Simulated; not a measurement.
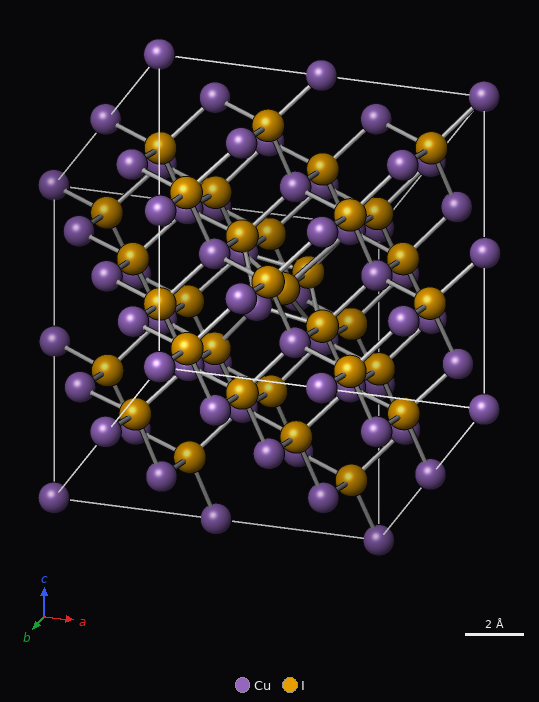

Figure 1. The structure as given in the input (ball-and-stick view of the cell of the calculation, seen at an oblique angle).

# Cu$_{32}$I$_{33}$ (charge +1): geometry relaxation (part 1 of 3)

System: Cu$_{32}$I$_{33}$ (defect cell, 65 atoms in the cell, total charge +1).
Method: DFT, PBEsol, PAW, plane waves.

## Log
```
Pseudopotentials: kind: paw
Functional definition: PBEsol
  exchange = pbesol_x
  correlation = pbesol_c
Crystal: 65 atoms, lattice volume = 1677.384 Å³
Basis set: ecut = 420 eV, 32795 PW (Γ), exchange–correlation on 160×160×160 points (8 copies of the dense FFT grid, shifted against one another)
Bands: 702, of which v1, the nominal top of the filled ones, is band 584 counted from 1 (583 counted from 0)
Symmetry: 1 space group operations
k-points: 1
Non-local potential: Cu, projectors of the file, l = 0: 3, l = 1: 2, l = 2: 3, l = 3: 1
Non-local potential: I, projectors of the file, l = 0: 2, l = 1: 2, l = 2: 2, l = 3: 2
PAW form: soft (Blöchl's): semilocal exchange-correlation on the pseudo side does not see the compensation charge
PAW frozen core: Cu, regenerated for the run's functional, and the local potential with it (the file was generated under x = pbe(κ = 0.804, μ = 0.2195149727645171), c = pbe(β = 0.06672455060314922))
PAW frozen core: I, regenerated for the run's functional, and the local potential with it (the file was generated under x = pbe(κ = 0.804, μ = 0.2195149727645171), c = pbe(β = 0.06672455060314922))
PAW one-centre angular grid: Cu, 590 points (default); XC on 64 Gauss nodes
PAW one-centre angular grid: I, 590 points (default); XC on 64 Gauss nodes
Initial density: superposition of atomic densities (chi_scale 0.1, normalization cell, long waves kept (reshape's long-wave potential 0.10 eV rms))
Starting moments: Σ|m| = 2 μB on 4 of 65 sites
Initial wavefunctions: pseudopotential atomic-orbital guess
Functional: x = pbesol(κ = 0.804, μ = 0.12345679012345678), c = pbesol(β = 0.046)
iter 1 solved again at ethr=1.64e-3 eV; its pass at ethr=3.10e-3 eV (dr2=1.92e1 eV) is discarded
SCF iter   1: F=—  HF=-456122.379645 eV  |F-HF|=—  |Δ(HF+E_count)|=         —  Δρ=2.30e-2 (↑2.30e-2 ↓1.83e-2)  dr2=1.93e1  dr2_m=1.23e0  M=0.000 μB ∫|m|=0.246 μB  β_m=0.30  ethr=1.64e-3  ⟨swp⟩=3.0  Hψ=7190  notcnv=0
preconditioner: auto → Resta (q_TF=auto, 2.569 Å⁻¹)  ε∞=7.0  [insulator: Δε(μ)=1.250 eV  Ē_g=8.925 eV  σ=0.010 eV  W_gap=1.00  n_scr=460 (ndim 8)  ℏωp=21.9 eV  f_vac=0.123  D(μ)=0.00/eV (n_scr^D=0)  ε∞_Penn≈7.0]
spin=Collinear: Resta preconditioning applied to the charge; magnetization (m = ρ↑ − ρ↓) channel mixes plain (no charge-response kernel on spin).
SCF iter   2: F=—  HF=-456119.456302 eV  |F-HF|=—  |Δ(HF+E_count)|=    2.92e0  Δρ=1.24e-2 (↑1.24e-2 ↓1.09e-2)  dr2=8.00e0  dr2_m=6.65e-1  M=0.000 μB ∫|m|=0.168 μB  β_m=0.30  ethr=1.64e-3  ⟨swp⟩=4.0  Hψ=1970  notcnv=0
SCF iter   3: F=—  HF=-456117.672627 eV  |F-HF|=—  |Δ(HF+E_count)|=    1.78e0  Δρ=8.92e-3 (↑8.92e-3 ↓6.60e-3)  dr2=2.15e0  dr2_m=3.44e-1  M=0.000 μB ∫|m|=0.132 μB  β_m=0.30  ethr=6.85e-4  ⟨swp⟩=3.0  Hψ=2148  notcnv=0  defer=228
SCF iter   4: F=—  HF=-456117.289656 eV  |F-HF|=—  |Δ(HF+E_count)|=   3.83e-1  Δρ=3.81e-3 (↑3.72e-3 ↓3.81e-3)  dr2=1.68e-1  dr2_m=1.83e-1  M=0.000 μB ∫|m|=0.097 μB  β_m=0.30  ethr=1.84e-4  ⟨swp⟩=4.0  Hψ=1780  notcnv=0  defer=228
SCF iter   5: F=—  HF=-456117.238196 eV  |F-HF|=—  |Δ(HF+E_count)|=   5.15e-2  Δρ=2.66e-3 (↑2.66e-3 ↓2.57e-3)  dr2=4.77e-2  dr2_m=9.71e-2  M=0.000 μB ∫|m|=0.073 μB  β_m=0.30  ethr=1.44e-5  ⟨swp⟩=3.0  Hψ=2797  notcnv=0  defer=228
SCF iter   6: F=—  HF=-456117.265319 eV  |F-HF|=—  |Δ(HF+E_count)|=   2.71e-2  Δρ=2.11e-3 (↑1.75e-3 ↓2.11e-3)  dr2=1.81e-2  dr2_m=5.19e-2  M=0.000 μB ∫|m|=0.055 μB  β_m=0.30  ethr=4.08e-6  ⟨swp⟩=4.0  Hψ=2330  notcnv=0  defer=228
SCF iter   7: F=—  HF=-456117.268145 eV  |F-HF|=—  |Δ(HF+E_count)|=   2.83e-3  Δρ=1.50e-3 (↑1.31e-3 ↓1.50e-3)  dr2=9.43e-3  dr2_m=2.77e-2  M=0.000 μB ∫|m|=0.042 μB  β_m=0.30  ethr=1.55e-6  ⟨swp⟩=2.0  Hψ=2090  notcnv=0  defer=228
SCF iter   8: F=—  HF=-456117.266355 eV  |F-HF|=—  |Δ(HF+E_count)|=   1.79e-3  Δρ=1.03e-3 (↑1.03e-3 ↓9.49e-4)  dr2=6.78e-4  dr2_m=1.48e-2  M=0.000 μB ∫|m|=0.032 μB  β_m=0.30  ethr=8.08e-7  ⟨swp⟩=2.0  Hψ=2096  notcnv=0  defer=228
Mixer restart at iter 8: flushing history
spin-set hold released at iteration 8 (site moments contracting): the magnetisation degrees of freedom join the quasi-Newton model from the next iteration; the mixer history was flushed
SCF iter   9: F=—  HF=-456117.267726 eV  |F-HF|=—  |Δ(HF+E_count)|=   1.37e-3  Δρ=7.60e-4 (↑7.60e-4 ↓6.96e-4)  dr2=3.54e-4  dr2_m=7.98e-3  M=0.000 μB ∫|m|=0.024 μB  β_m=0.65  ethr=5.81e-8  ⟨swp⟩=2.0  Hψ=2301  notcnv=0  defer=228
SCF iter  10: F=—  HF=-456117.269622 eV  |F-HF|=—  |Δ(HF+E_count)|=   1.90e-3  Δρ=9.69e-5 (↑9.69e-5 ↓6.77e-5)  dr2=2.80e-4  dr2_m=1.19e-5  M=0.000 μB ∫|m|=0.003 μB  β_m=0.67  ethr=3.03e-8  ⟨swp⟩=2.5  Hψ=2452  notcnv=0  defer=228
SCF iter  11: F=—  HF=-456117.269658 eV  |F-HF|=—  |Δ(HF+E_count)|=   3.57e-5  Δρ=1.14e-4 (↑1.03e-4 ↓1.14e-4)  dr2=4.99e-4  dr2_m=2.79e-6  M=0.000 μB ∫|m|=0.002 μB  β_m=0.67  ethr=2.39e-8  ⟨swp⟩=3.0  Hψ=2360  notcnv=0  defer=228
SCF iter  12: F=—  HF=-456117.269557 eV  |F-HF|=—  |Δ(HF+E_count)|=   1.01e-4  Δρ=9.14e-6 (↑9.14e-6 ↓8.86e-6)  dr2=4.73e-6  dr2_m=3.61e-7  M=0.000 μB ∫|m|=0.001 μB  β_m=0.77  ethr=2.39e-8  ⟨swp⟩=2.0  Hψ=2346  notcnv=0  defer=228
SCF iter  13: F=-456117.269551 eV  HF=-456117.269565 eV  |F-HF|=1.39e-5  |Δ(HF+E_count)|=   7.54e-6  Δρ=1.95e-5 (↑1.78e-5 ↓1.95e-5)  dr2=1.51e-5  dr2_m=6.54e-8  M=0.000 μB ∫|m|=0.000 μB  ethr=4.05e-10  ⟨swp⟩=14.0  Hψ=8273  notcnv=0
WARN: the starting moments were not kept: the SCF closed with an absolute magnetisation of 3.8e-4 μB, where they sum to 2 μB in size (4 sites). That is at most 0.1 of that sum. Measured as dr2_m measures the in/out step, that magnetisation stands 1.5e-8 eV from none, at or under the dr2_threshold of 2.3e-5 eV: it is no larger than a step whose dr2_m would equal this threshold. The system may hold
SCF 1 converged in 13 iterations: F = -456117.269551 eV  dr2 = 1.51e-5
  greatest PAW one-centre occupation: 1.000 electrons in one spin orbital (limit 2), on the Cu atom at site 8 (counted from 0), in its partial waves of l = 0
relax step   1: F+E_penalty+E_count = -456117.26955092 eV  Δ(F+E_penalty+E_count) = +0.000e0 eV  max|allowed force component| = 3.499e0 eV/Å  Δτ_max = 0.0000 Å  (13 SCF iters, dr2 threshold 2.25e-5 eV, accepted)
Initial density: handed on by an earlier stage of this run
Starting moments: Σ|m| = 2 μB on 4 of 65 sites; this step starts from the density that it was given
Initial wavefunctions: those handed on with the density
iter 1 solved again at ethr=3.27e-5 eV; its pass at ethr=3.10e-3 eV (dr2=3.82e-1 eV) is discarded
SCF iter   1: F=—  HF=-456118.768120 eV  |F-HF|=—  |Δ(HF+E_count)|=         —  Δρ=3.78e-3 (↑3.78e-3 ↓2.64e-3)  dr2=3.95e-1  dr2_m=1.01e-1  M=-0.000 μB ∫|m|=0.049 μB  β_m=0.30  ethr=3.27e-5  ⟨swp⟩=3.0  Hψ=5094  notcnv=0  defer=218
preconditioner: auto → Resta (q_TF=auto, 2.569 Å⁻¹)  ε∞=6.9  [insulator: Δε(μ)=0.168 eV  Ē_g=8.992 eV  σ=0.010 eV  W_gap=1.00  n_scr=460 (ndim 8)  ℏωp=21.9 eV  f_vac=0.146  D(μ)=0.10/eV (n_scr^D=0)  ε∞_Penn≈6.9]
spin=Collinear: Resta preconditioning applied to the charge; magnetization (m = ρ↑ − ρ↓) channel mixes plain (no charge-response kernel on spin).
SCF iter   2: F=—  HF=-456118.756222 eV  |F-HF|=—  |Δ(HF+E_count)|=   1.19e-2  Δρ=2.47e-3 (↑2.47e-3 ↓1.80e-3)  dr2=1.30e-1  dr2_m=5.01e-2  M=-0.000 μB ∫|m|=0.038 μB  β_m=0.45  ethr=3.27e-5  ⟨swp⟩=3.0  Hψ=2313  notcnv=0  defer=218
SCF iter   3: F=—  HF=-456118.773515 eV  |F-HF|=—  |Δ(HF+E_count)|=   1.73e-2  Δρ=1.60e-3 (↑1.60e-3 ↓1.39e-3)  dr2=1.00e-1  dr2_m=7.33e-3  M=-0.000 μB ∫|m|=0.019 μB  β_m=0.39  ethr=1.11e-5  ⟨swp⟩=4.0  Hψ=2391  notcnv=0  defer=218
the starting moments were not kept: the SCF closed with an absolute magnetisation of 1.7e-4 μB, where they sum to 2 μB in size (4 sites). That is at most 0.1 of that sum. Measured as dr2_m measures the in/out step, that magnetisation stands 2.0e-9 eV from none, at or under the dr2_threshold of 1.0e-4 eV: it is no larger than a step whose dr2_m would equal this threshold.
relax step   2: F+E_penalty+E_count = -456118.75641100 eV  Δ(F+E_penalty+E_count) = -1.487e0 eV  max|allowed force component| = 8.252e-1 eV/Å  Δτ_max = 0.1960 Å  (9 SCF iters, dr2 threshold 1.00e-4 eV, accepted)
[... from here on the SCF iterations and repeated set-up lines of each step are left out, up to the last step ...]
relax step   3: F+E_penalty+E_count = -456119.42363316 eV  Δ(F+E_penalty+E_count) = -6.672e-1 eV  max|allowed force component| = 3.026e-1 eV/Å  Δτ_max = 0.1948 Å  (9 SCF iters, dr2 threshold 4.26e-5 eV, accepted)
relax step   4: F+E_penalty+E_count = -456119.58413587 eV  Δ(F+E_penalty+E_count) = -1.605e-1 eV  max|allowed force component| = 3.215e-1 eV/Å  Δτ_max = 0.2000 Å  (9 SCF iters, dr2 threshold 5.72e-6 eV, accepted)
relax step   5: F+E_penalty+E_count = -456119.71040723 eV  Δ(F+E_penalty+E_count) = -1.263e-1 eV  max|allowed force component| = 3.103e-1 eV/Å  Δτ_max = 0.1976 Å  (9 SCF iters, dr2 threshold 1.39e-5 eV, accepted)
relax step   6: F+E_penalty+E_count = -456119.81080552 eV  Δ(F+E_penalty+E_count) = -1.004e-1 eV  max|allowed force component| = 2.209e-1 eV/Å  Δτ_max = 0.1953 Å  (7 SCF iters, dr2 threshold 8.97e-5 eV, accepted)
relax step   7: F+E_penalty+E_count = -456119.88664980 eV  Δ(F+E_penalty+E_count) = -7.584e-2 eV  max|allowed force component| = 1.016e-1 eV/Å  Δτ_max = 0.2000 Å  (9 SCF iters, dr2 threshold 2.47e-5 eV, accepted)
relax step   8: F+E_penalty+E_count = -456119.91453886 eV  Δ(F+E_penalty+E_count) = -2.789e-2 eV  max|allowed force component| = 8.584e-2 eV/Å  Δτ_max = 0.2000 Å  (10 SCF iters, dr2 threshold 2.19e-6 eV, accepted)
relax step   9: F+E_penalty+E_count = -456119.92412531 eV  Δ(F+E_penalty+E_count) = -9.586e-3 eV  max|allowed force component| = 1.849e-1 eV/Å  Δτ_max = 0.1787 Å  (10 SCF iters, dr2 threshold 1.56e-6 eV, accepted)
relax step  10: F+E_penalty+E_count = -456119.94053493 eV  Δ(F+E_penalty+E_count) = -1.641e-2 eV  max|allowed force component| = 1.903e-1 eV/Å  Δτ_max = 0.1950 Å  (9 SCF iters, dr2 threshold 2.44e-5 eV, accepted)
relax step  11: F+E_penalty+E_count = -456119.95833240 eV  Δ(F+E_penalty+E_count) = -1.780e-2 eV  max|allowed force component| = 2.584e-1 eV/Å  Δτ_max = 0.1907 Å  (9 SCF iters, dr2 threshold 3.62e-5 eV, accepted)
relax step  12: F+E_penalty+E_count = -456119.99500798 eV  Δ(F+E_penalty+E_count) = -3.668e-2 eV  max|allowed force component| = 2.675e-1 eV/Å  Δτ_max = 0.1183 Å  (7 SCF iters, dr2 threshold 6.68e-5 eV, accepted)
relax step  13: F+E_penalty+E_count = -456120.08250750 eV  Δ(F+E_penalty+E_count) = -8.750e-2 eV  max|allowed force component| = 1.470e-1 eV/Å  Δτ_max = 0.2000 Å  (9 SCF iters, dr2 threshold 7.16e-5 eV, accepted)
relax step  14: F+E_penalty+E_count = -456120.14926463 eV  Δ(F+E_penalty+E_count) = -6.676e-2 eV  max|allowed force component| = 1.155e-1 eV/Å  Δτ_max = 0.1932 Å  (11 SCF iters, dr2 threshold 6.52e-6 eV, accepted)
relax step  15: F+E_penalty+E_count = -456120.21232429 eV  Δ(F+E_penalty+E_count) = -6.306e-2 eV  max|allowed force component| = 2.129e-1 eV/Å  Δτ_max = 0.1956 Å  (11 SCF iters, dr2 threshold 4.02e-6 eV, accepted)
relax step  16: F+E_penalty+E_count = -456120.24836783 eV  Δ(F+E_penalty+E_count) = -3.604e-2 eV  max|allowed force component| = 2.409e-1 eV/Å  Δτ_max = 0.1950 Å  (8 SCF iters, dr2 threshold 2.80e-5 eV, accepted)
relax step  17: F+E_penalty+E_count = -456120.28545268 eV  Δ(F+E_penalty+E_count) = -3.708e-2 eV  max|allowed force component| = 2.349e-1 eV/Å  Δτ_max = 0.1953 Å  (8 SCF iters, dr2 threshold 5.80e-5 eV, accepted)
relax step  18: F+E_penalty+E_count = -456120.32794207 eV  Δ(F+E_penalty+E_count) = -4.249e-2 eV  max|allowed force component| = 7.786e-2 eV/Å  Δτ_max = 0.1951 Å  (8 SCF iters, dr2 threshold 5.25e-5 eV, accepted)
relax step  19: F+E_penalty+E_count = -456120.35738502 eV  Δ(F+E_penalty+E_count) = -2.944e-2 eV  max|allowed force component| = 8.336e-2 eV/Å  Δτ_max = 0.2000 Å  (14 SCF iters, accepted)
relax step  20: F+E_penalty+E_count = -456120.36764434 eV  Δ(F+E_penalty+E_count) = -1.026e-2 eV  max|allowed force component| = 1.156e-1 eV/Å  Δτ_max = 0.1205 Å  (14 SCF iters, accepted)
relax step  21: F+E_penalty+E_count = -456120.39233746 eV  Δ(F+E_penalty+E_count) = -2.469e-2 eV  max|allowed force component| = 1.056e-1 eV/Å  Δτ_max = 0.2000 Å  (10 SCF iters, dr2 threshold 1.34e-5 eV, accepted)
relax step  22: F+E_penalty+E_count = -456120.39539222 eV  Δ(F+E_penalty+E_count) = -3.055e-3 eV  max|allowed force component| = 1.740e-1 eV/Å  Δτ_max = 0.1953 Å  (10 SCF iters, dr2 threshold 9.29e-6 eV, accepted)
SCF 23 converged in 8 iterations: F = -456120.407228 eV  dr2 = 3.80e-6
relax step  23: F+E_penalty+E_count = -456120.40722831 eV  Δ(F+E_penalty+E_count) = -1.184e-2 eV  max|allowed force component| = 6.254e-2 eV/Å  Δτ_max = 0.0646 Å  (8 SCF iters, dr2 threshold 2.52e-5 eV, accepted)
```

The PBEsol relaxation behind this (65 atoms in its input) took 55 s of wall time on one NVIDIA H100 GPU, with 11 threads of AMD EPYC 7R13. Command: `dft run in.yaml --threads 11 --pin off --max-ram 154850MiB --runs-dir r --events-out ev --progress --plain --backend cuda --devices 0, --max-vram 75GiB`. The host was shared with other jobs. The program was a development build.
